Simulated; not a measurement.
# W2CS2 MXene bilayer (AA) in a perpendicular field

Wanted: the out-of-plane response of the W2CS2 MXene bilayer (AA). A positive field points along +c.

Method: plane-wave DFT, PBE-D3(BJ), built-in PAW, in the first sound run; inputs show where later runs differ.

**1. The structure**

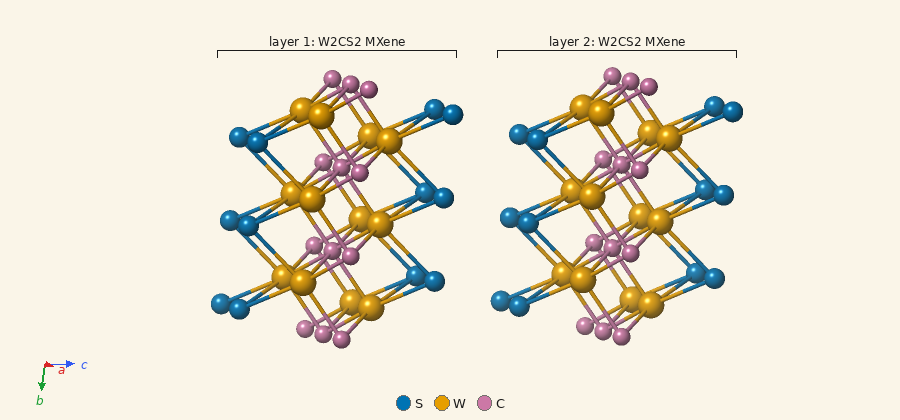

The cell as given, from the side, with the c axis across the page (sulfur blue, tungsten orange, carbon pink). 2×3×1 cells are drawn. Some periodic images of atoms are drawn too.

The cell holds 10 atoms: 4 S, 4 W and 2 C. Its edges and angles: a = 3.125 Å, b = 3.125 Å, c = 60.800 Å, α = 90.0°, β = 90.0°, γ = 120.0°. Regions: layer 1: W2CS2 MXene, 5 atoms (2 S, 2 W and 1 C); layer 2: W2CS2 MXene, 5 atoms (2 S, 2 W and 1 C). Vacuum lies along c.

**2. Relaxation**

The starting cell is a guess, so the in-plane lattice and the atoms are relaxed first, with the slab cut off from its images along the normal.

The input, input.yaml:

```yaml
crystal:
  lattice:
    - [3.125408, 0.0, 0.0]
    - [-1.562704, 2.7066827252, 0.0]
    - [0.0, 0.0, 60.8001697964]
  atoms:
    - { symbol: S, position: [0.3333333333, 0.6666666667, 0.3774660511] }
    - { symbol: W, position: [0.6666666667, 0.3333333333, 0.4061146507] }
    - { symbol: C, position: [0.0, 0.0, 0.4263975337] }
    - { symbol: W, position: [0.3333333333, 0.6666666667, 0.4466804166] }
    - { symbol: S, position: [0.6666666667, 0.3333333333, 0.4753290162] }
    - { symbol: S, position: [0.3333333333, 0.6666666667, 0.5246709838] }
    - { symbol: W, position: [0.6666666667, 0.3333333333, 0.5533195834] }
    - { symbol: C, position: [0.0, 0.0, 0.5736024663] }
    - { symbol: W, position: [0.3333333333, 0.6666666667, 0.5938853493] }
    - { symbol: S, position: [0.6666666667, 0.3333333333, 0.6225339489] }
  periodic: [true, true, false]
kpoints:
  mp_grid: { grid: [12, 12, 1] }
hamiltonian:
  xc: pbe
  dispersion: d3bj
scf:
  occupations: { method: fermi_dirac, width: 0.05 }
  convergence: { dr2_threshold: 1.0e-09 }
relax:
  f_tol: 0.004
  max_steps: 90
  cell: {}
output:
  write_potential: true
  write_density: true
  volumetric_format: npy
```

Launch:

```
dft run input.yaml --threads 4 --pin off --max-ram 6144MiB --backend cpu --events-out ev --progress --plain --runs-dir out
```

Numbers of over 12 decimals in the logs are rounded to 6 here.

What it wrote:

```text
Warning: relax.cell: scf.convergence.dr2_threshold = 1e-9 eV is looser than the 1.61285521484e-10 eV advised for a relaxation that steers and ends on the stress (1e-10 eV for each atom of the cell: 10, times the square of relax.cell.stress_2d_tol = 0.05 N/m over 24.9 Å (the atoms' height at the walk's start and 5 Å past either face), 2.008e-2 GPa, over a crystal's default 0.05). What an SCF threshold leaves in a stress goes as its square root, and in the free energy as the threshold itself, and one threshold admits the most on a small cell: [figures from the program's tests cut] Set scf.convergence.dr2_threshold to 1.61285521484e-10 eV or tighter. [rest of the remark cut]
Engine: dft, x86_64-unknown-linux-gnu
Pseudopotentials: kind: paw
Pseudopotential: S, paw, valence charge 6, recommended cutoff 420 eV (normal), S.paw
Pseudopotential: W, paw, valence charge 14, recommended cutoff 420 eV (normal), W.paw
Pseudopotential: C, paw, valence charge 4, recommended cutoff 420 eV (normal), C.paw
Functional definition: PBE
  parameter kappa = 0.804
  parameter beta = 0.066725
  exchange = pbe_x(kappa = kappa, mu = beta*pi^2/3)
  correlation = pbe_c(beta = beta)
Crystal: 10 atoms, lattice volume = 514.338 Å³
Basis set: ecut = 420 eV, 10007 PW (Γ), exchange–correlation on 48×48×864 points (8 copies of the dense FFT grid, shifted against one another)
Bands: 54, of which v1, the nominal top of the filled ones, is band 44 counted from 1 (43 counted from 0)
Symmetry: 12 space group operations
Space group: P-3m1 (ITA 164), of the structure as read, at distance tolerance 8.0e-5 Å
k-points: 19 of 144
Non-local potential: S, projectors of the file, l = 0: 2, l = 1: 2, l = 2: 2
Non-local potential: W, projectors of the file, l = 0: 3, l = 1: 2, l = 2: 2, l = 3: 1
Non-local potential: C, projectors of the file, l = 0: 2, l = 1: 2, l = 2: 1
PAW form: soft (Blöchl's): semilocal exchange-correlation on the pseudo side does not see the compensation charge
PAW one-centre angular grid: S, 110 points (default); XC on 64 Gauss nodes
PAW one-centre angular grid: W, 590 points (default); XC on 64 Gauss nodes
PAW one-centre angular grid: C, 110 points (default); XC on 64 Gauss nodes
Initial density: superposition of atomic densities (neutral atoms: chi_scale 0, normalization atom), corrected by the library's trained network
Initial wavefunctions: pseudopotential atomic-orbital guess
Functional: x = pbe(κ = 0.804, μ = 0.219515), c = pbe(β = 0.066725)
SCF iter   1: F=—  HF=-45655.133428 eV  |F-HF|=—  |Δ(HF+E_count)|=         —  Δρ=3.42e-3  dr2=2.64e-1  ethr=1.77e-3  ⟨swp⟩=14.1  Hψ=7208  notcnv=0
preconditioner: auto → LDOS  [metal: Δε(μ)=0.033 eV  Ē_g=7.709 eV  σ=0.050 eV  W_gap=0.16  n_scr=38 (ndim 8)  ℏωp=12.3 eV  f_vac=0.696  D(μ)=6.10/eV (n_scr^D=28)  β→1.0]
SCF iter   2: F=—  HF=-45655.132770 eV  |F-HF|=—  |Δ(HF+E_count)|=   6.58e-4  Δρ=1.60e-3  dr2=3.60e-2  ethr=2.99e-4  ⟨swp⟩=4.1  Hψ=2456  notcnv=0  defer=19
SCF iter   3: F=—  HF=-45655.128666 eV  |F-HF|=—  |Δ(HF+E_count)|=   4.10e-3  Δρ=2.66e-4  dr2=1.58e-3  ethr=4.09e-5  ⟨swp⟩=3.8  Hψ=2453  notcnv=0  defer=19
SCF iter   4: F=—  HF=-45655.128613 eV  |F-HF|=—  |Δ(HF+E_count)|=   5.35e-5  Δρ=5.45e-5  dr2=5.13e-5  ethr=1.80e-6  ⟨swp⟩=3.7  Hψ=2265  notcnv=0  defer=19
SCF iter   5: F=—  HF=-45655.128675 eV  |F-HF|=—  |Δ(HF+E_count)|=   6.20e-5  Δρ=1.66e-5  dr2=3.60e-6  ethr=5.83e-8  ⟨swp⟩=3.4  Hψ=2491  notcnv=0  defer=19
SCF iter   6: F=—  HF=-45655.128708 eV  |F-HF|=—  |Δ(HF+E_count)|=   3.35e-5  Δρ=4.87e-6  dr2=2.45e-7  ethr=4.09e-9  ⟨swp⟩=3.8  Hψ=2408  notcnv=0  defer=19
SCF iter   7: F=—  HF=-45655.128709 eV  |F-HF|=—  |Δ(HF+E_count)|=   2.84e-7  Δρ=1.53e-6  dr2=1.47e-8  ethr=2.79e-10  ⟨swp⟩=2.9  Hψ=2231  notcnv=0  defer=19
SCF iter   8: F=—  HF=-45655.128709 eV  |F-HF|=—  |Δ(HF+E_count)|=   3.65e-8  Δρ=4.52e-7  dr2=1.95e-9  ethr=1.14e-12  ⟨swp⟩=15.9  Hψ=11222  notcnv=0
SCF iter   9: F=-45655.128709 eV  HF=-45655.128709 eV  |F-HF|=2.82e-9  |Δ(HF+E_count)|=   1.12e-8  Δρ=9.38e-8  dr2=9.18e-11  ethr=1.14e-12  ⟨swp⟩=12.9  Hψ=8767  notcnv=0
SCF 1 converged in 9 iterations: F = -45655.128709 eV  dr2 = 9.18e-11
  greatest PAW one-centre occupation: 1.000 electrons in one spin orbital (limit 2), on the W atom at site 8 (counted from 0), in its partial waves of l = 0
relax step   1: F+E_penalty+E_count = -45655.12870859 eV  Δ(F+E_penalty+E_count) = +0.000e0 eV  max|allowed force component| = 1.322e0 eV/Å  Δτ_max = 0.0000 Å  P = -6.093 N/m  Ω = 514.338 Å³  fix = [c, alpha, beta]  reactions: c -0.000 N/m  (9 SCF iters, accepted)
Crystal: 10 atoms, lattice volume = 523.031 Å³
Basis set: ecut = 420 eV, 10103 PW (Γ), exchange–correlation on 48×48×864 points (8 copies of the dense FFT grid, shifted against one another)
Initial density: handed on by an earlier stage of this run
Initial wavefunctions: those handed on with the density
iter 1 solved again at ethr=3.78e-4 eV; its pass at ethr=3.10e-3 eV (dr2=3.33e-1 eV) is discarded
SCF iter   1: F=—  HF=-45655.796762 eV  |F-HF|=—  |Δ(HF+E_count)|=         —  Δρ=7.05e-3  dr2=3.47e-1  ethr=3.78e-4  ⟨swp⟩=2.6  Hψ=8376  notcnv=0
preconditioner: auto → LDOS  [metal: Δε(μ)=0.127 eV  Ē_g=7.979 eV  σ=0.050 eV  W_gap=0.45  n_scr=38 (ndim 8)  ℏωp=12.2 eV  f_vac=0.704  D(μ)=2.78/eV (n_scr^D=18)  β→1.0]
SCF iter   2: F=—  HF=-45655.798611 eV  |F-HF|=—  |Δ(HF+E_count)|=   1.85e-3  Δρ=3.42e-3  dr2=3.66e-1  ethr=3.78e-4  ⟨swp⟩=4.1  Hψ=2221  notcnv=0
SCF iter   3: F=—  HF=-45655.755709 eV  |F-HF|=—  |Δ(HF+E_count)|=   4.29e-2  Δρ=8.74e-4  dr2=1.51e-2  ethr=3.78e-4  ⟨swp⟩=3.8  Hψ=2176  notcnv=0  defer=25
SCF iter   4: F=—  HF=-45655.755580 eV  |F-HF|=—  |Δ(HF+E_count)|=   1.29e-4  Δρ=3.04e-4  dr2=1.06e-3  ethr=1.72e-5  ⟨swp⟩=3.1  Hψ=2034  notcnv=0  defer=25
SCF iter   5: F=—  HF=-45655.755473 eV  |F-HF|=—  |Δ(HF+E_count)|=   1.07e-4  Δρ=9.57e-5  dr2=8.91e-5  ethr=1.21e-6  ⟨swp⟩=3.5  Hψ=2327  notcnv=0  defer=25
SCF iter   6: F=—  HF=-45655.755468 eV  |F-HF|=—  |Δ(HF+E_count)|=   4.47e-6  Δρ=2.41e-5  dr2=3.73e-6  ethr=1.01e-7  ⟨swp⟩=3.1  Hψ=2108  notcnv=0  defer=25
SCF iter   7: F=—  HF=-45655.755500 eV  |F-HF|=—  |Δ(HF+E_count)|=   3.17e-5  Δρ=6.67e-6  dr2=1.57e-7  ethr=4.24e-9  ⟨swp⟩=3.6  Hψ=2462  notcnv=0  defer=25
SCF iter   8: F=—  HF=-45655.755500 eV  |F-HF|=—  |Δ(HF+E_count)|=   3.02e-7  Δρ=1.71e-6  dr2=6.72e-9  ethr=1.78e-10  ⟨swp⟩=3.5  Hψ=2360  notcnv=0  defer=25
SCF iter   9: F=-45655.755500 eV  HF=-45655.755500 eV  |F-HF|=1.21e-8  |Δ(HF+E_count)|=   3.67e-8  Δρ=4.77e-7  dr2=7.36e-10  ethr=1.14e-12  ⟨swp⟩=15.6  Hψ=10775  notcnv=0
[...]
relax step   6: F+E_penalty+E_count = -45656.13848568 eV  Δ(F+E_penalty+E_count) = -3.060e-3 eV  max|allowed force component| = 3.951e-2 eV/Å  Δτ_max = 0.0605 Å  P = +0.111 N/m  Ω = 552.200 Å³  energy of the carried Pulay correction = -7.402e-3 eV  fix = [c, alpha, beta]  reactions: c +0.000 N/m  (8 SCF iters, accepted)
relax step   7: F+E_penalty+E_count = -45656.13867272 eV  Δ(F+E_penalty+E_count) = -1.870e-4 eV  max|allowed force component| = 3.203e-2 eV/Å  Δτ_max = 0.0271 Å  P = +0.100 N/m  Ω = 552.855 Å³  energy of the carried Pulay correction = -7.526e-3 eV  fix = [c, alpha, beta]  reactions: c +0.000 N/m  (8 SCF iters, accepted)
relax step   8: F+E_penalty+E_count = -45656.13885836 eV  Δ(F+E_penalty+E_count) = -1.856e-4 eV  max|allowed force component| = 1.366e-2 eV/Å  Δτ_max = 0.0078 Å  P = -0.048 N/m  Ω = 552.809 Å³  energy of the carried Pulay correction = -7.517e-3 eV  fix = [c, alpha, beta]  reactions: c -0.000 N/m  (7 SCF iters, accepted)
relax step   9: F+E_penalty+E_count = -45656.13888831 eV  Δ(F+E_penalty+E_count) = -2.995e-5 eV  max|allowed force component| = 3.306e-4 eV/Å  Δτ_max = 0.0015 Å  P = -0.001 N/m  Ω = 552.726 Å³  energy of the carried Pulay correction = -7.501e-3 eV  fix = [c, alpha, beta]  reactions: c -0.000 N/m  (6 SCF iters, accepted)
relax step  10: F+E_penalty+E_count = -45656.14932734 eV  Δ(F+E_penalty+E_count) = -1.044e-2 eV  max|allowed force component| = 6.582e-4 eV/Å  Δτ_max = 0.0000 Å  P = +0.137 N/m  Ω = 552.726 Å³  fix = [c, alpha, beta]  reactions: c +0.000 N/m  stress off target by 1.37e-1 N/m on what of the cell is left free  SCF on the basis re-selected at this cell (its energy is not comparable with the rows above)  (5 SCF iters)
relax step  11: F+E_penalty+E_count = -45656.14928715 eV  Δ(F+E_penalty+E_count) = +4.019e-5 eV  max|allowed force component| = 3.855e-4 eV/Å  Δτ_max = 0.0022 Å  P = +0.004 N/m  Ω = 553.081 Å³  energy of the carried Pulay correction = -6.917e-5 eV  fix = [c, alpha, beta]  reactions: c +0.000 N/m  (6 SCF iters, accepted)
iter 1 solved again at ethr=3.38e-7 eV; its pass at ethr=3.10e-3 eV (dr2=2.97e-4 eV) is discarded
SCF iter   1: F=—  HF=-45656.149157 eV  |F-HF|=—  |Δ(HF+E_count)|=         —  Δρ=7.88e-6  dr2=1.09e-8  ethr=3.38e-7  ⟨swp⟩=6.9  Hψ=12432  notcnv=0
eigensolver tolerance schedule: the retry pair's looser diagonalisation over-reported the residual by 27390.43 of it (diagonalisation noise at an unbounded share of the residual, at the tolerance the schedule requests for it); recorded, not acted on — ethr = c·dr2/N_el stays at c = 1.0e-1
preconditioner: auto → LDOS  [metal: Δε(μ)=0.049 eV  Ē_g=7.927 eV  σ=0.050 eV  W_gap=0.24  n_scr=38 (ndim 8)  ℏωp=11.8 eV  f_vac=0.718  D(μ)=4.13/eV (n_scr^D=22)  β→1.0]
SCF iter   2: F=—  HF=-45656.149342 eV  |F-HF|=—  |Δ(HF+E_count)|=   1.85e-4  Δρ=1.12e-6  dr2=6.15e-9  ethr=1.23e-11  ⟨swp⟩=8.6  Hψ=5849  notcnv=0
SCF iter   3: F=-45656.149342 eV  HF=-45656.149340 eV  |F-HF|=2.27e-6  |Δ(HF+E_count)|=   2.27e-6  Δρ=4.77e-7  dr2=4.14e-10  ethr=1.14e-12  ⟨swp⟩=18.7  Hψ=12258  notcnv=0
SCF 12 converged in 3 iterations: F = -45656.149342 eV  dr2 = 4.14e-10
relax step  12: F+E_penalty+E_count = -45656.14934241 eV  Δ(F+E_penalty+E_count) = -5.526e-5 eV  max|allowed force component| = 3.877e-4 eV/Å  Δτ_max = 0.0000 Å  P = +0.004 N/m  Ω = 553.081 Å³  fix = [c, alpha, beta]  reactions: c +0.000 N/m  stress off target by 4.08e-3 N/m on what of the cell is left free  SCF on the basis re-selected at this cell (its energy is not comparable with the rows above)  (3 SCF iters)
basis re-selected at this cell: Δ(F+E_penalty+E_count) = -5.526e-5 eV, ΔP = +0.000 N/m vs the last step (what re-selecting the basis moved, of the pressure what is left beyond the Pulay correction that the steps carried, after the strain that the cell walked since its last selection, with what the two solves' SCF thresholds leave and, on support functions, any second-order correction that the steps lacked; it is no m [...]
WARN: The output density's exchange-correlation potential varies sharply where the density is thin. Do not read a vacuum level from v_tot or v_xc, or from such a field of the output density. On a cell that repeats whose density bears no net charge and no dipole along the vacuum's axis use v_es (v_loc + v_h of the components); under efield.dipole_correction with no amplitude use v_es + v_field, which holds any externa [...]
SCF converged after 3 iterations
Free energy (F): -45656.149342 eV
Harris-Foulkes:  -45656.149340 eV  (|F-HF|=2.27e-6)
Internal energy: -45656.116282 eV  (E = F + TS)
E sigma→0 (E₀):  -45656.132812 eV
Entropy (-TS):   -0.033060 eV (-3.306 meV/atom)
Fermi energy:    -4.992601 eV
--- Per-component energies (eV) ---
  E_band       = -2344.235780
  E_kinetic    = 2416.665290
  E_local      = -781973.803251  (includes V_loc(G=0)·N_el)
  E_nonlocal   = 168.115668
  E_hartree    = 389503.504713
  E_xc         = -1556.300378
  E_vxc        = -1429.417755  (∫ρ·V_xc dr)
  E_paw        = -36849.031706  (= ΣΔE_a)
  E_vpaw       = -532.813245  (= ΣTr[D̂ρ^β])
  E_aug_tail   = -0.000242  (compensation charges beyond the density's cutoff)
  E_ewald      = 382638.610571
  E_disp       = -3.876946  (pairwise vdW)
  E_smearing   = -0.033060  (= −TS)
  E_closure    = -0.000000  (closes the sum)
  Σ components = -45656.149342   (vs F -45656.149342, Δ=0.00e0)
--- Forces (eV/Å), atoms counted from 1 ---
  atom   1  S      0.00000000     0.00000000     0.00024263
  atom   2  W     -0.00000000    -0.00000000     0.00038775
  atom   3  C      0.00000000    -0.00000000    -0.00003866
  atom   4  W      0.00000000     0.00000000     0.00019524
  atom   5  S     -0.00000000    -0.00000000    -0.00013671
  atom   6  S      0.00000000     0.00000000     0.00013671
  atom   7  W      0.00000000    -0.00000000    -0.00019524
  atom   8  C      0.00000000     0.00000000     0.00003866
  atom   9  W     -0.00000000     0.00000000    -0.00038775
  atom  10  S     -0.00000000    -0.00000000    -0.00024263
  max |Σ_I F_I| component: 1.03e-17 eV/Å
--- 2D stress c σ (N/m, compression-positive) ---
        0.004084       0.000000       0.000000
        0.000000       0.004084      -0.000000
        0.000000      -0.000000       0.000000
  P = ½ c Tr σ = 0.0041 N/m
--- Band table (eV; the first three rows and the last of 19) ---
  k-point 0: bands = [... 40 lower, -6.1892, -5.9460, -5.7464, -5.7464, -5.6728, -5.6728, -4.3318, -4.3318, ... 6 higher]
  k-point 1: bands = [... 40 lower, -6.6025, -6.5475, -5.7009, -5.6198, -5.4748, -5.3388, -4.3040, -4.2930, ... 6 higher]
  k-point 2: bands = [... 40 lower, -7.2458, -7.1487, -5.7354, -5.6568, -5.2333, -5.0181, -4.1493, -4.1385, ... 6 higher]
  k-point 18: bands = [... 40 lower, -5.7950, -5.7950, -5.7776, -5.7776, -5.6649, -5.4411, -3.3996, -3.3996, ... 6 higher]
  the weakly bound empty levels are not read free of the cell's end (no_gap_told)
--- Relaxed structure (10 steps of the walk, 10 accepted, 2 SCFs on fresh bases) ---
  F+E_penalty+E_count = -45656.14934241 eV   max|allowed force component| = 3.877e-4 eV/Å   (the final SCF, on the basis selected at the relaxed cell)
  cell:  # Å, volume = 553.0815 Å³
    - [3.240984, 0, 0]
    - [-1.620492, 2.806774, 0]
    - [0, 0, 60.8001697964]
  atoms:
    - { symbol: S, position: [0.333333, 0.666667, 0.388178] }
    - { symbol: W, position: [0.666667, 0.333333, 0.414847] }
    - { symbol: C, position: [2.502046780364479e-18, 5.00409356072845e-18, 0.432417] }
    - { symbol: W, position: [0.333333, 0.666667, 0.449989] }
    - { symbol: S, position: [0.666667, 0.333333, 0.476594] }
    - { symbol: S, position: [0.333333, 0.666667, 0.523406] }
    - { symbol: W, position: [0.666667, 0.333333, 0.550011] }
    - { symbol: C, position: [-2.502046780363954e-18, -5.004093560728411e-18, 0.567583] }
    - { symbol: W, position: [0.333333, 0.666667, 0.585153] }
    - { symbol: S, position: [0.666667, 0.333333, 0.611822] }
```

Run time: 68 s. Hardware: 4 threads of Intel Xeon Platinum 8559C (Emerald Rapids), shared host; peak memory 1.5 GiB.

Relaxation path:

| step | energy less that of the first step (eV) | largest force component (eV/Å) | volume (Å³) |
| --- | --- | --- | --- |
| 1 | 0.0000 | 1.3221 | 514.34 |
| 2 | -0.6268 | 1.4522 | 523.03 |
| 3 | -0.7346 | 1.1035 | 553.57 |
| 4 | -0.9711 | 0.1683 | 553.37 |
| 5 | -1.0067 | 0.1664 | 551.00 |
| 6 | -1.0098 | 0.0395 | 552.20 |
| 7 | -1.0100 | 0.0320 | 552.86 |
| 8 | -1.0101 | 0.0137 | 552.81 |
| 9 | -1.0102 | 0.0003 | 552.73 |
| 10* | -1.0206 | 0.0007 | 552.73 |
| 11 | -1.0206 | 0.0004 | 553.08 |
| 12* | -1.0206 | 0.0004 | 553.08 |

Relaxation steps marked * repeat the geometry before them on a plane-wave basis chosen anew for their cell, so energy and pressure can jump there.

The run keeps the 12 symmetry operations that it works with, so distortions that break them were not tested.

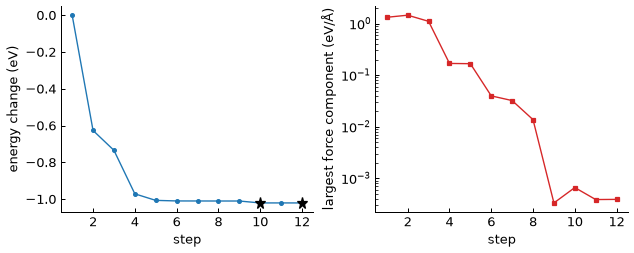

Energy and largest force along the relaxation. Stars mark steps on a basis chosen anew.

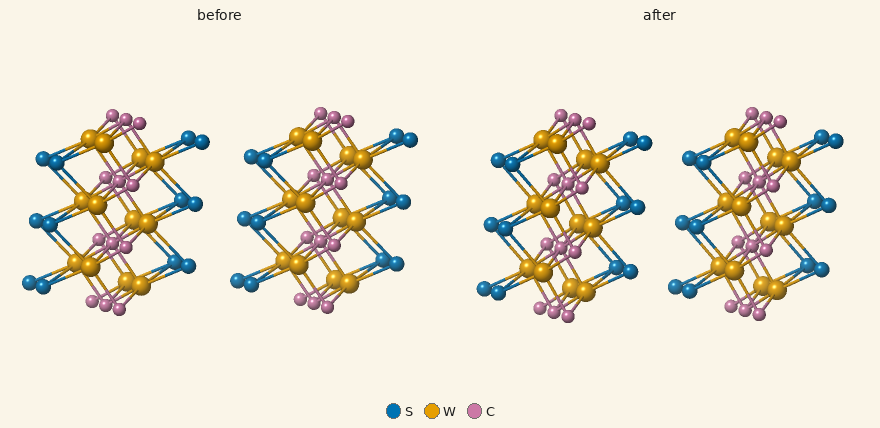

Before and after, at one scale.

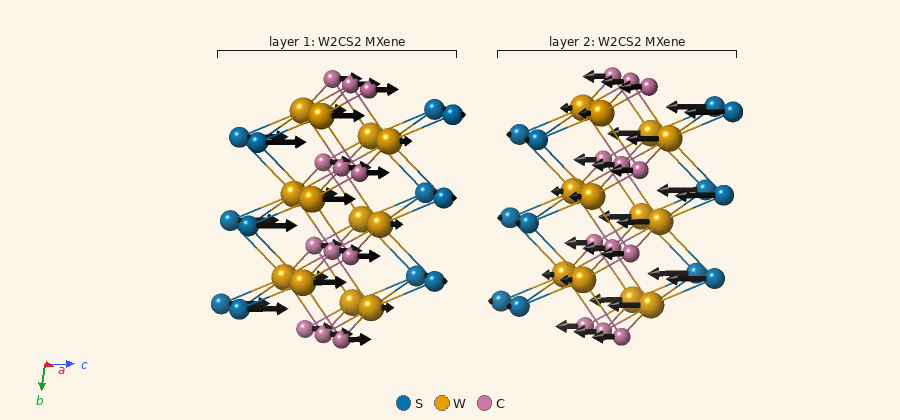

Displacements in the relaxation, exaggerated, measured against the changing cell; the longest in the cell stands for 0.65 Å. 2×3×1 cells are drawn. Some periodic images of atoms are drawn too.

```csv
cell as run,before,after,change
a (Å),3.125,3.241,+3.7 %
b (Å),3.125,3.241,+3.7 %
```

The atoms that moved most (Å, along periodic axes as changes of fractional coordinates times the final cell, across vacuum about the mean position):

```
atom     dx     dy      dz  length
  S1  0.000  0.000   0.651   0.651
 S10  0.000  0.000  -0.651   0.651
  W9  0.000  0.000  -0.531   0.531
  W2  0.000  0.000   0.531   0.531
  C3  0.000  0.000   0.366   0.366
  C8  0.000  0.000  -0.366   0.366
  W4  0.000  0.000   0.201   0.201
  W7  0.000  0.000  -0.201   0.201
```

Numbers from this step:

- energy at zero smearing: -45656.1328 eV

The lattice constant a goes from 3.125 to 3.241 Å.

[end of part 1 of 4]

[Logs are printed without paths, hosts, clocks, repeated set-up lines and the standing remarks that a program may print on its own settings, such as how far it seeks lower states.]

[Hosts, paths, dates, database ids (printed as entryN), source tags and the programs' standing remarks are cut or masked in the printed files.]

[Maps of the electrostatic potential energy from the program leave out the sawtooth potential of an applied field or a dipole correction, so their vacuum need not be flat; planar profiles and work functions include it.]
